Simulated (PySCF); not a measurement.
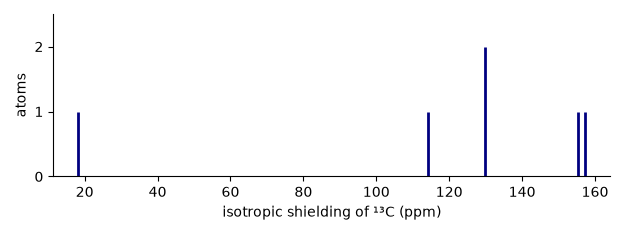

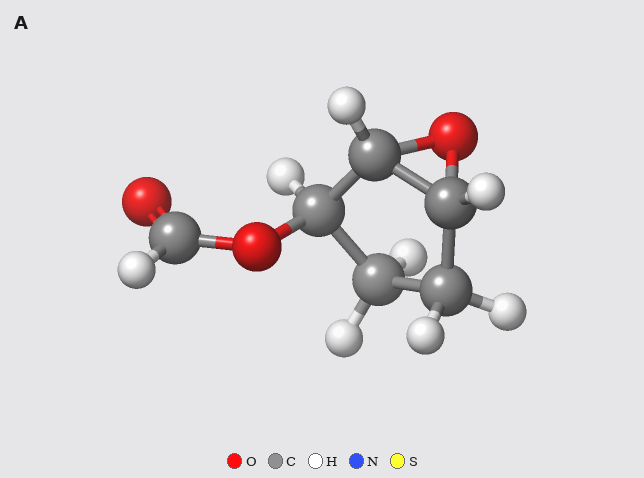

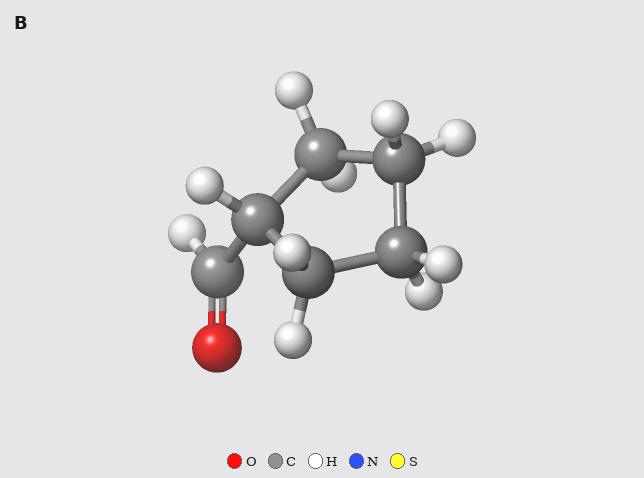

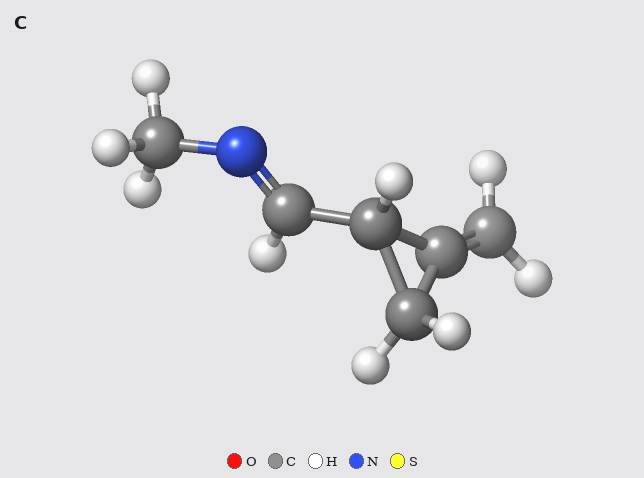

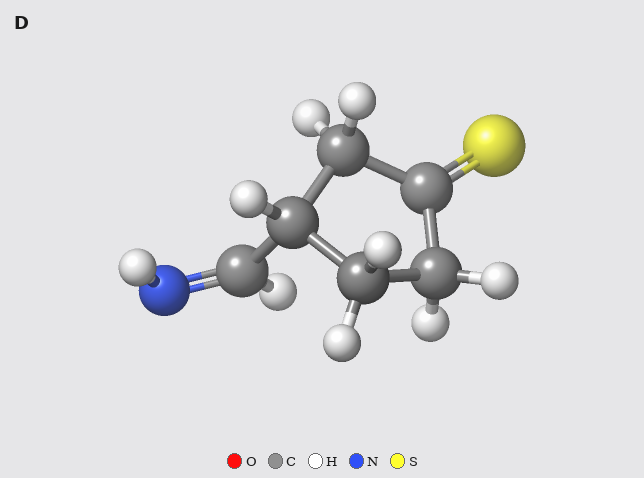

The sticks are computed shieldings of one of the molecules, for one fixed geometry (PBE0-D3(BJ)/def2-SVP) without averaging over rotations. Low shielding means a high chemical shift. Method: GIAO PBE0/pcSseg-1 NMR shielding, non-relativistic, IEF-PCM acetone (PySCF 2.14.0).

Which molecule gives this pattern?

Answer. A, `O=CO[C@@H]1CC[C@H]2O[C@@H]12`. Its 6 C atoms give lines at 18.3, 114.1, 129.7 (2 atoms), 155.3, 157.2 ppm.

Time and hardware: 4 timed runs behind this (PBE0/pcSseg-1 NMR shielding; inputs of 16 to 17 atoms) needed 32 to 51 s of wall time each, on one thread (processor not recorded).
